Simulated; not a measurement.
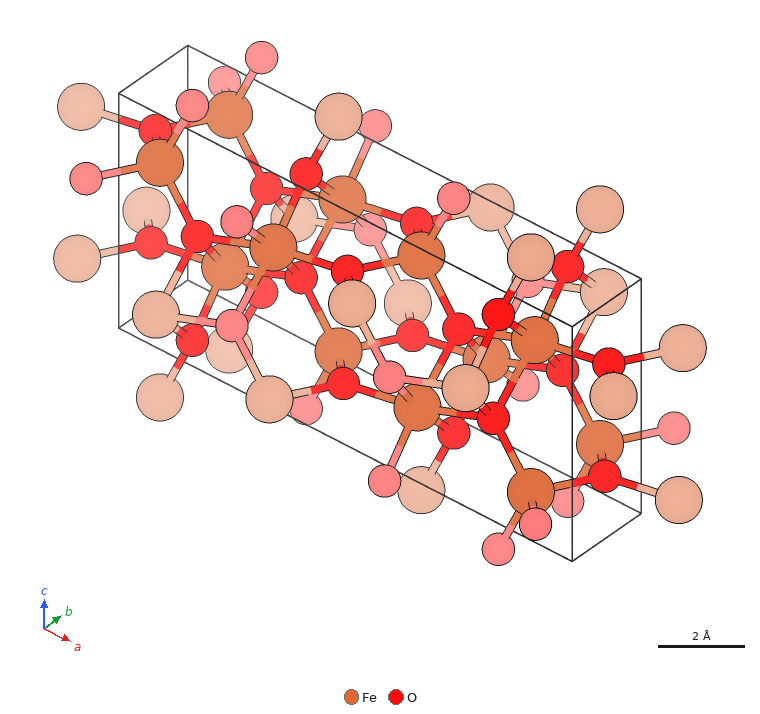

Fig. 1: The structure (ball-and-stick view of the cell 2 times as large as that of the calculation, set on its symmetry axes, seen at an oblique angle; neighbours outside the cell are drawn fainter).

## Run report: Fe₂O₃, single-point calculation (part 1 of 2)

- system: Fe₂O₃ (C2/m, 10 atoms in the cell)
- method: DFT PBE+U, scalar-relativistic, plane waves, PAW, Ueff = 5.3 eV on Fe d, spin-polarised

The structure was built on a prototype by a generator; it need not be a known phase. Figures and captions count atoms from 1; the log counts them from 0 in places.

## What the program printed
```
Warning: where an SCF of this run starts from atoms to list the orders of its open shells, Fe (sites 0, 1, from 0) starts with 4.00 μB on its 3d shell, in the place of the 4.22 μB that the deck gives it: its open shells can hold no more by Hund's first rule. To start from spheres of the given moment, type scf.initial_density.shell_occupations: []
Warning: where an SCF of this run starts from atoms to list the orders of its open shells, Fe (sites 2, 3, from 0) starts with 4.00 μB on its 3d shell, in the place of the 4.44 μB that the deck gives it: its open shells can hold no more by Hund's first rule. To start from spheres of the given moment, type scf.initial_density.shell_occupations: []
basis.fft_grid_basis auto: the FFT boxes are laid along the combinations [[1, -1, 0], [0, 1, 0], [0, 0, 1]] of the cell's own vectors, 3.154, 6.580 and 6.047 Å long. The dense box has 24×45×45 points. Along the cell's own vectors, as sized, it would have 45×45×45, 1.88 times as many. Of the 4 symmetry operations that the crystal satisfies within crystal.symmetry.tolerance (time reversal apart; of a slab, those that keep its plane) the dense box along the cell's own vectors carries 4, and the one as laid loses 2 of those. basis.fft_grid_basis: typed keeps the cell's own vectors: state it where this run's energies or levels are differenced outside the engine with another run's, or held beside a run that keeps those vectors.
Fe: projections on atomic orbitals take those of the free atom [Ne] 3s2 3p6 3d6 4s2, of charge +0.00 (hamiltonian.pseudopotentials.projection_atoms); the dataset's partial waves leave at most 1.1e-6 of an orbital's norm unspanned inside its sphere
O: projections on atomic orbitals take those of the free atom [He] 2s2 2p4, of charge +0.00 (hamiltonian.pseudopotentials.projection_atoms); the dataset's partial waves leave at most 1.9e-8 of an orbital's norm unspanned inside its sphere
Engine: dft, aarch64-unknown-linux-gnu
Pseudopotentials: kind: paw
Pseudopotential: Fe, paw, valence charge 16, recommended cutoff 420 eV (normal), Fe.paw
Pseudopotential: O, paw, valence charge 6, recommended cutoff 420 eV (normal), O.paw
Functional definition: PBE
  parameter kappa = 0.804
  parameter beta = 0.06672455060314922
  exchange = pbe_x(kappa = kappa, mu = beta*pi^2/3)
  correlation = pbe_c(beta = beta)
Crystal: 10 atoms, lattice volume = 118.195 Å³
Basis set: ecut = 420 eV, 2295 PW (Γ), FFT grids on a1−a2, a2, a3, exchange–correlation on 48×90×90 points (8 copies of the dense FFT grid, shifted against one another)
Bands: 72, of which v1, the nominal top of the filled ones, is band 50 counted from 1 (49 counted from 0)
Symmetry: 4 space group operations
Space group: C2/m (ITA 12), of the structure as read, at distance tolerance 4.9e-5 Å
Magnetic group: BNS 12.58 (UNI 65), of the structure as read, at distance tolerance 4.9e-5 Å
k-points: 172 of 600
Non-local potential: Fe, projectors of the file, l = 0: 3, l = 1: 2, l = 2: 3, l = 3: 1
Non-local potential: O, projectors of the file, l = 0: 2, l = 1: 2, l = 2: 1
PAW form: soft (Blöchl's): semilocal exchange-correlation on the pseudo side does not see the compensation charge
PAW one-centre angular grid: Fe, 590 points (default); XC on 64 Gauss nodes
PAW one-centre angular grid: O, 110 points (default); XC on 64 Gauss nodes
Initial density: superposition of atomic densities (chi_scale 0.1, normalization cell, long waves kept (reshape's long-wave potential 0.02 eV rms))
Starting moments: Σ|m| = 19.64 μB on 10 of 10 sites
Initial wavefunctions: pseudopotential atomic-orbital guess
Functional: x = pbe(κ = 0.804, μ = 0.2195149727645171), c = pbe(β = 0.06672455060314922)
SCF iter   1: F=—  HF=-21312.812631 eV  |F-HF|=—  |Δ(HF+E_count)|=         —  Δρ=5.30e-2 (↑5.30e-2 ↓3.37e-2)  dr2=4.58e0  dr2_m=7.93e-1  M=20.000 μB ∫|m|=20.000 μB  β_m=1.00  ethr=3.10e-3  ⟨swp⟩=5.5  Hψ=84743  notcnv=0  defer=33
preconditioner: auto → Resta (q_TF=auto, 2.653 Å⁻¹)  ε∞=5.5  [insulator: Δε(μ)=0.439 eV  Ē_g=13.268 eV  σ=0.020 eV  W_gap=1.00  n_scr=42 (ndim 8)  ℏωp=28.2 eV  f_vac=0.001  D(μ)=0.00/eV (n_scr^D=0)  ε∞_Penn≈5.5]
spin=Collinear: Resta preconditioning applied to the charge; magnetization (m = ρ↑ − ρ↓) channel mixes plain (no charge-response kernel on spin).
SCF iter   2: F=—  HF=-21313.073677 eV  |F-HF|=—  |Δ(HF+E_count)|=   2.61e-1  Δρ=2.64e-2 (↑2.39e-2 ↓2.64e-2)  dr2=1.58e0  dr2_m=2.76e-1  M=20.000 μB ∫|m|=20.000 μB  β_m=0.30  ethr=3.10e-3  ⟨swp⟩=2.5  Hψ=45319  notcnv=0  defer=2948
SCF iter   3: F=—  HF=-21313.712315 eV  |F-HF|=—  |Δ(HF+E_count)|=   6.39e-1  Δρ=1.84e-2 (↑1.72e-2 ↓1.84e-2)  dr2=7.37e-1  dr2_m=1.26e-1  M=20.000 μB ∫|m|=20.000 μB  β_m=0.30  ethr=1.58e-3  ⟨swp⟩=2.0  Hψ=27121  notcnv=0  defer=2946
SCF iter   4: F=—  HF=-21314.177403 eV  |F-HF|=—  |Δ(HF+E_count)|=   4.65e-1  Δρ=1.05e-2 (↑1.04e-2 ↓1.05e-2)  dr2=1.07e-1  dr2_m=6.07e-2  M=20.000 μB ∫|m|=20.000 μB  β_m=0.30  ethr=7.37e-4  ⟨swp⟩=2.1  Hψ=38615  notcnv=0  defer=2946
SCF iter   5: F=—  HF=-21314.375525 eV  |F-HF|=—  |Δ(HF+E_count)|=   1.98e-1  Δρ=1.11e-2 (↑5.02e-3 ↓1.11e-2)  dr2=6.92e-2  dr2_m=6.35e-2  M=20.000 μB ∫|m|=20.000 μB  β_m=0.30  ethr=1.07e-4  ⟨swp⟩=2.0  Hψ=38866  notcnv=0  defer=2948
SCF iter   6: F=—  HF=-21314.450005 eV  |F-HF|=—  |Δ(HF+E_count)|=   7.45e-2  Δρ=6.04e-3 (↑4.18e-3 ↓6.04e-3)  dr2=1.00e-2  dr2_m=2.67e-2  M=20.000 μB ∫|m|=20.000 μB  β_m=0.30  ethr=6.92e-5  ⟨swp⟩=2.4  Hψ=35153  notcnv=0  defer=2945
SCF iter   7: F=—  HF=-21314.495155 eV  |F-HF|=—  |Δ(HF+E_count)|=   4.51e-2  Δρ=3.91e-3 (↑3.91e-3 ↓2.31e-3)  dr2=3.74e-3  dr2_m=9.74e-3  M=20.000 μB ∫|m|=20.000 μB  β_m=0.30  ethr=1.00e-5  ⟨swp⟩=2.0  Hψ=40861  notcnv=0  defer=2943
SCF iter   8: F=—  HF=-21314.517384 eV  |F-HF|=—  |Δ(HF+E_count)|=   2.22e-2  Δρ=2.48e-3 (↑2.48e-3 ↓2.44e-3)  dr2=2.76e-4  dr2_m=6.47e-3  M=20.000 μB ∫|m|=20.000 μB  β_m=0.30  ethr=3.74e-6  ⟨swp⟩=2.3  Hψ=40912  notcnv=0  defer=2942
Mixer restart at iter 8: flushing history
spin-set hold released at iteration 8 (site moments contracting): the magnetisation degrees of freedom join the quasi-Newton model from the next iteration; the mixer history was flushed
SCF iter   9: F=—  HF=-21314.529063 eV  |F-HF|=—  |Δ(HF+E_count)|=   1.17e-2  Δρ=1.93e-3 (↑1.80e-3 ↓1.93e-3)  dr2=3.21e-4  dr2_m=3.70e-3  M=20.000 μB ∫|m|=20.000 μB  β_m=0.65  ethr=2.76e-7  ⟨swp⟩=2.1  Hψ=38422  notcnv=0  defer=2938
SCF iter  10: F=—  HF=-21314.542755 eV  |F-HF|=—  |Δ(HF+E_count)|=   1.37e-2  Δρ=3.46e-4 (↑3.04e-4 ↓3.46e-4)  dr2=1.52e-4  dr2_m=3.79e-5  M=20.000 μB ∫|m|=20.000 μB  β_m=0.71  ethr=2.76e-7  ⟨swp⟩=2.3  Hψ=44071  notcnv=0  defer=2937
SCF iter  11: F=—  HF=-21314.542845 eV  |F-HF|=—  |Δ(HF+E_count)|=   9.03e-5  Δρ=3.38e-4 (↑1.17e-4 ↓3.38e-4)  dr2=2.14e-4  dr2_m=2.20e-5  M=20.000 μB ∫|m|=20.000 μB  β_m=0.67  ethr=1.52e-7  ⟨swp⟩=2.0  Hψ=43392  notcnv=0  defer=2936
SCF iter  12: F=—  HF=-21314.542843 eV  |F-HF|=—  |Δ(HF+E_count)|=   1.69e-6  Δρ=1.10e-4 (↑3.32e-5 ↓1.10e-4)  dr2=1.62e-5  dr2_m=2.58e-6  M=20.000 μB ∫|m|=20.000 μB  β_m=0.74  ethr=1.52e-7  ⟨swp⟩=2.0  Hψ=33352  notcnv=0  defer=2936
SCF iter  13: F=—  HF=-21314.542846 eV  |F-HF|=—  |Δ(HF+E_count)|=   2.86e-6  Δρ=5.44e-5 (↑3.04e-5 ↓5.44e-5)  dr2=5.97e-6  dr2_m=4.73e-7  M=20.000 μB ∫|m|=20.000 μB  β_m=0.74  ethr=1.62e-8  ⟨swp⟩=2.2  Hψ=36037  notcnv=0  defer=2936
SCF iter  14: F=—  HF=-21314.542846 eV  |F-HF|=—  |Δ(HF+E_count)|=   2.67e-7  Δρ=3.12e-5 (↑1.14e-5 ↓3.12e-5)  dr2=1.80e-6  dr2_m=1.53e-7  M=20.000 μB ∫|m|=20.000 μB  β_m=0.70  ethr=5.97e-9  ⟨swp⟩=2.0  Hψ=34245  notcnv=0  defer=2936
SCF iter  15: F=-21314.542846 eV  HF=-21314.542846 eV  |F-HF|=5.33e-9  |Δ(HF+E_count)|=   9.81e-8  Δρ=5.77e-6 (↑4.66e-6 ↓5.77e-6)  dr2=9.09e-8  dr2_m=5.81e-9  M=20.000 μB ∫|m|=20.000 μB  ethr=1.00e-10  ⟨swp⟩=9.1  Hψ=110184  notcnv=0
SCF 1 converged in 15 iterations: F = -21314.542846 eV  dr2 = 9.09e-8
  greatest PAW one-centre occupation: 1.002 electrons in one spin orbital (limit 2), on the Fe atom at site 1 (counted from 0), in its partial waves of l = 1
```

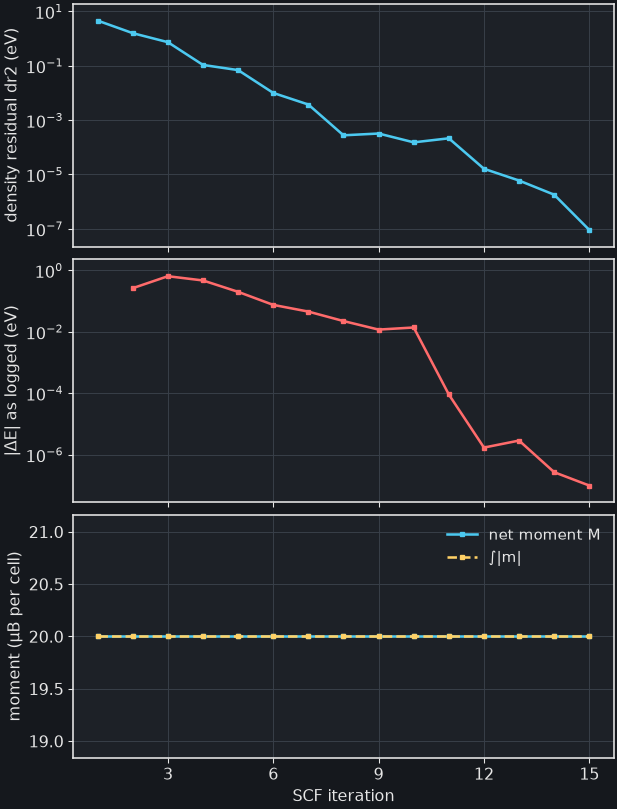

Fig. 2: Convergence of the self-consistent field: density residual dr2, size of the energy change and magnetic moment against the SCF iteration. The residual falls almost steadily, with no more than small rises. The net moment stays at 20.0 μB per cell.

```
WARN: an SCF from ferrimagnetic starting moments (-4.22, -4.22, 4.44, 4.44, 0.39, 0.39, 0.38, 0.38, 0.39, 0.39 Bohr magnetons, atom by atom) was not made, by what the run has read of turns of its moments that order reads lower: the deck asks for what bars it, or types moments that do (magnetization.spin_polarized, in the input reference, names some of the keys), or the run goes by scf.lower_state_search: light, the default, which as a rule tries one only behind a close that has lost an order of both signs, or on which an open d or half-filled 4f shell of a PAW file has lost a moment that was set nearer to Hund's than to what is left; or, under a Hubbard U, one that names an f shell that the input leaves bare beside given moments, or a larger moment for a shell of low spin that is given one. standard, with a start from the atoms, tries one behind each close (in a relaxation, ahead of its steps or at their end). To set out from that order, type those moments (crystal.atoms[].spin; where shells were raised to Hund's moment, beside crystal.symmetry.detect: false) under scf.lower_state_search: light. The bands of the close that named these starting moments, or of the one ahead of a search that led to it (under cold or Methfessel-Paxton smearing those of the Gaussian ahead of it) read a cost of -1088.95 meV for the turn to them, carried on from a small turn (-1088.95 by the pairs of d shells alone)
NSCF: frozen V_eff on 68 k-points
NSCF: frozen V_eff on 68 k-points
NSCF: frozen V_eff on 68 k-points
NSCF: frozen V_eff on 68 k-points
NSCF: frozen V_eff on 22 k-points
NSCF: frozen V_eff on 20 k-points
NSCF: frozen V_eff on 10 k-points
NSCF: frozen V_eff on 24 k-points
NSCF: frozen V_eff on 14 k-points
NSCF: frozen V_eff on 19 k-points
NSCF: frozen V_eff on 2 k-points
NSCF: frozen V_eff on 7 k-points
NSCF: frozen V_eff on 3 k-points
SCF converged after 15 iterations
Magnetization: 20.0000 μB (60.0000 up, 40.0000 down)
Absolute magnetization: 20.0004 μB (∫|ρ↑−ρ↓|)
Spin contamination: 0.0160 ħ² per cell (⟨S²⟩ above its minimum at these occupations)
Per-site moments (μB) at R_I (Å): [(3.8381040379921645, 0.7844180592710506), (3.8381040379921645, 0.7844180592710508), (4.032657355203552, 0.8347227030734644), (4.032657355203552, 0.8347227030734644), (0.3562591775248515, 0.7844180592710506), (0.3562591775248513, 0.7844180592710508), (0.3421595657132971, 0.8045257746215246), (0.34215956571329725, 0.8045257746215251), (0.35195833399903215, 0.7869267138909861), (0.35195833399903237, 0.7869267138909863)]
Free energy (F): -21314.542846 eV
Harris-Foulkes:  -21314.542846 eV  (|F-HF|=5.33e-9)
Internal energy: -21314.542846 eV  (E = F + TS)
E sigma→0 (E₀):  -21314.542846 eV
Fermi energy:    9.342086 eV
```

Cost: the run behind this (10 atoms in its input) needed 2.5 min of wall time on 4 threads of Arm Neoverse V1, with a peak memory of 2.6 GiB. Command: `dft run input.yaml --threads 4 --pin off --max-ram 10240MiB --backend cpu --events-out ev --progress --plain --runs-dir out`. The host was shared, so the time is rough. The program was a development build.
